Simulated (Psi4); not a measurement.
**BPH₄: single-point calculation**

System: BPH₄.
Method: HF/STO-3G, RHF (Psi4 1.11).

The geometry comes from this level: GFN2-xTB.

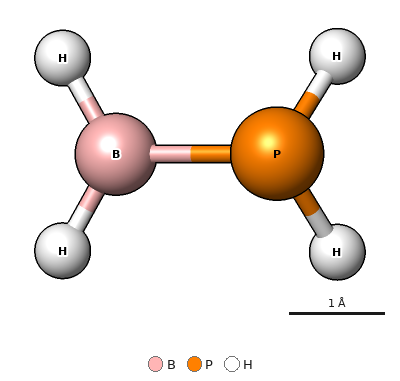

*The input geometry (ball-and-stick view, seen on its broad side).*

Input (job.json):
```
{
 "schema_name": "qcschema_input",
 "schema_version": 1,
 "molecule": {
  "schema_name": "qcschema_molecule",
  "schema_version": 2,
  "symbols": ["B", "P", "H", "H", "H", "H"],
  "geometry": [0.00502667, -1.64020669, 0.22465064, 0.71571487, 1.75512093, 0.49062959, -1.46918647, -2.55337904, 1.59290684, 1.24576415, -2.91182229, -1.08834997, 1.13215382, 2.49264324, -1.97234495, -1.62945415, 2.85764385, 0.75250784],
  "molecular_charge": 0,
  "molecular_multiplicity": 1,
  "fix_symmetry": "c1",
  "fix_com": true,
  "fix_orientation": true
 },
 "driver": "energy",
 "model": {
  "method": "hf",
  "basis": "STO-3G"
 },
 "keywords": {
  "puream": true,
  "e_convergence": 1e-09,
  "d_convergence": 1e-08,
  "scf_type": "pk",
  "scf_properties": ["MULLIKEN_CHARGES", "DIPOLE", "QUADRUPOLE"]
 }
}
```

Launch command:
```bash
psi4 --qcschema job.json -n 1 --memory 1600MB
```

Log:
```
Psi4 1.11 release

   => Loading Basis Set <=

    Name: STO-3G
    Role: ORBITAL
    Keyword: BASIS

         ---------------------------------------------------------
                                   SCF
                              RHF Reference
                        1 Threads,   1525 MiB Core
         ---------------------------------------------------------

  ==> Geometry <==

    Molecular point group: c1
    Full point group: C1

    Geometry (in Bohr), charge = 0, multiplicity = 1:

       Center              X                  Y                   Z               Mass
    ------------   -----------------  -----------------  -----------------  -----------------
         B            0.005026670000    -1.640206690000     0.224650640000    11.009305360000
         P            0.715714870000     1.755120930000     0.490629590000    30.973761998420
         H           -1.469186470000    -2.553379040000     1.592906840000     1.007825032230
         H            1.245764150000    -2.911822290000    -1.088349970000     1.007825032230
         H            1.132153820000     2.492643240000    -1.972344950000     1.007825032230
         H           -1.629454150000     2.857643850000     0.752507840000     1.007825032230

  Running in c1 symmetry.

  Rotational constants: A =      2.18108  B =      0.33554  C =      0.33091 [cm^-1]
  Rotational constants: A =  65387.05206  B =  10059.14426  C =   9920.57723 [MHz]
  Nuclear repulsion =   46.914828271215498

  Charge       = 0
  Multiplicity = 1
  Electrons    = 24
  Nalpha       = 12
  Nbeta        = 12

  ==> Algorithm <==

  SCF Algorithm Type is PK.
  DIIS enabled.
  MOM disabled.
  Fractional occupation disabled.
  Guess Type is SAD.
  Energy threshold   = 1.00e-09
  Density threshold  = 1.00e-08
  Integral threshold = 1.00e-12

  ==> Primary Basis <==

  Basis Set: STO-3G
    Blend: STO-3G
    Number of shells: 12
    Number of basis functions: 18
    Number of Cartesian functions: 18
    Spherical Harmonics?: true
    Max angular momentum: 1

  ==> Integral Setup <==

  Using in-core PK algorithm.
   Calculation information:
      Number of atoms:                   6
      Number of AO shells:              12
      Number of primitives:             36
      Number of atomic orbitals:        18
      Number of basis functions:        18

      Integral cutoff                 1.00e-12
      Number of threads:                 1

  Performing in-core PK
  Using 29412 doubles for integral storage.
  We computed 3001 shell quartets total.
  Whereas there are 3081 unique shell quartets.

  ==> DiskJK: Disk-Based J/K Matrices <==

    J tasked:                  Yes
    K tasked:                  Yes
    wK tasked:                  No
    Memory [MiB]:             1144
    Schwarz Cutoff:          1E-12

  Minimum eigenvalue in the overlap matrix is 2.3993236402E-01.
  Reciprocal condition number of the overlap matrix is 1.1441160577E-01.
    Using symmetric orthogonalization.

  ==> Pre-Iterations <==

  SCF Guess: Superposition of Atomic Densities via on-the-fly atomic UHF (no occupation information).

   -------------------------
    Irrep   Nso     Nmo
   -------------------------
     A         18      18
   -------------------------
    Total      18      18
   -------------------------

  ==> Iterations <==

                        Total Energy        Delta E     RMS |[F,P]|

   @RHF iter SAD:  -361.69832908119707   -3.61698e+02   0.00000e+00
   @RHF iter   1:  -363.56928139097835   -1.87095e+00   7.34668e-03 DIIS/ADIIS
   @RHF iter   2:  -363.58539143223481   -1.61100e-02   1.63709e-03 DIIS/ADIIS
   @RHF iter   3:  -363.58696819890042   -1.57677e-03   7.12617e-04 DIIS/ADIIS
   @RHF iter   4:  -363.58728747731834   -3.19278e-04   1.78094e-04 DIIS/ADIIS
   @RHF iter   5:  -363.58731369861886   -2.62213e-05   1.66017e-05 DIIS
   @RHF iter   6:  -363.58731387253044   -1.73912e-07   4.00933e-06 DIIS
   @RHF iter   7:  -363.58731388758207   -1.50516e-08   1.29419e-06 DIIS
   @RHF iter   8:  -363.58731388938281   -1.80074e-09   1.10940e-07 DIIS
   @RHF iter   9:  -363.58731388939214   -9.32232e-12   1.78797e-08 DIIS
   @RHF iter  10:  -363.58731388939185    2.84217e-13   1.96245e-09 DIIS
  Energy and wave function converged.

  ==> Post-Iterations <==

    Orbital Energies [Eh]
    ---------------------

    Doubly Occupied:

       1A    -78.918004     2A     -7.388071     3A     -7.233894
       4A     -5.058887     5A     -5.058831     6A     -5.056461
       7A     -0.817379     8A     -0.624490     9A     -0.501660
      10A     -0.430779    11A     -0.411800    12A     -0.275554

    Virtual:

      13A      0.243605    14A      0.490834    15A      0.582605
      16A      0.613875    17A      0.748819    18A      0.817236

    Final Occupation by Irrep:
              A
    DOCC [    12 ]
    NA   [    12 ]
    NB   [    12 ]

  @RHF Final Energy:  -363.58731388939185

   => Energetics <=

    Nuclear Repulsion Energy =             46.9148282712154980
    One-Electron Energy =                -597.4526627983758544
    Two-Electron Energy =                 186.9505206377685340
    Total Energy =                       -363.5873138893918508

Computation Completed

Properties will be evaluated at   0.000000,   0.000000,   0.000000 [a0]

Properties computed using the SCF density matrix

 Multipole Moments:

 ------------------------------------------------------------------------------------
     Multipole            Electronic (a.u.)      Nuclear  (a.u.)        Total (a.u.)
 ------------------------------------------------------------------------------------

 L = 1.  Multiply by 2.5417464519 to convert [e a0] to [Debye]
 Dipole X            :        -10.2118122           10.0401337           -0.1716785
 Dipole Y            :        -17.8961442           18.0108663            0.1147221
 Dipole Z            :         -7.9566165            7.7674168           -0.1891996
 Magnitude           :                                                    0.2800556

 L = 2.  Multiply by 1.3450342976 to convert [e a0^2] to [Debye ang]
 Quadrupole XX       :        -29.9829435           15.3311733          -14.6517702
 Quadrupole XY       :        -17.6789476           17.0908704           -0.5880772
 Quadrupole XZ       :          2.0483985           -1.8823698            0.1660287
 Quadrupole YY       :       -104.5037178           89.0359844          -15.4677335
 Quadrupole YZ       :         -7.9082236            7.4101804           -0.4980433
 Quadrupole ZZ       :        -26.5456409           12.0413710          -14.5042699
 Traceless XX        :         23.6944906          -23.4716696            0.2228210
 Traceless YY        :        -50.8262838           50.2331415           -0.5931423
 Traceless ZZ        :         27.1317932          -26.7614719            0.3703213

 ------------------------------------------------------------------------------------
  Mulliken Charges: (a.u.)
   Center  Symbol    Alpha    Beta     Spin     Total
       1     B     2.47569  2.47569  0.00000  0.04862
       2     P     7.35958  7.35958  0.00000  0.28085
       3     H     0.53238  0.53238  0.00000 -0.06476
       4     H     0.53238  0.53238  0.00000 -0.06476
       5     H     0.54999  0.54999  0.00000 -0.09999
       6     H     0.54998  0.54998  0.00000 -0.09996

   Total alpha = 12.00000, Total beta = 12.00000, Total charge = -0.00000

	total time  =          0 seconds =       0.00 minutes

    Psi4 run time: 0:00:00.38
```

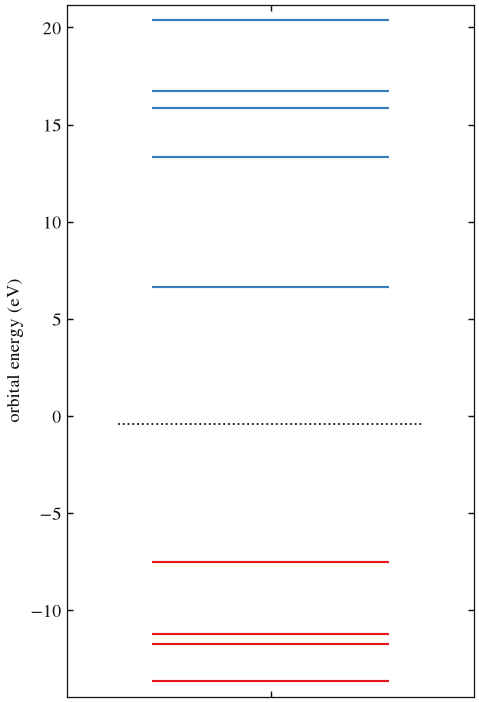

*Orbital energies near the frontier; the dotted line parts filled from empty levels, and levels within 0.02 eV of each other stand side by side.*

Highest filled −7.50 eV, lowest empty 6.63 eV, 14.13 eV apart.

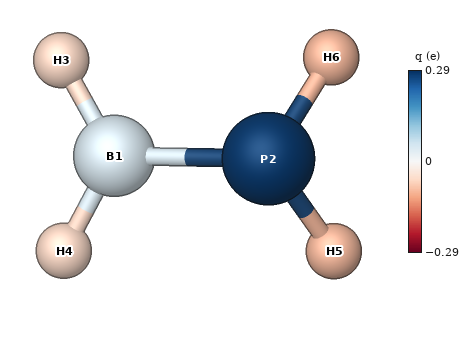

*Mulliken charges, as the colour of each atom (ball-and-stick view, seen at a tilt; atoms are numbered from 1 in the order of the input).*

By element: B +0.05, P +0.28 and H −0.10 to −0.06 e.

Key numbers:

| quantity | value |
| --- | --- |
| outcome | converged |
| total energy | −363.587314 hartree |
| basis functions | 18 |
| HOMO | −7.50 eV |
| LUMO | 6.63 eV |
| dipole moment | 0.71 D |
| hardware | 1 thread of INTEL XEON PLATINUM @ 2.30GHz (Emerald Rapids), 24 GiB of memory available, shared host |
| wall time | 1.1 s |
| peak memory | 0.18 GiB |
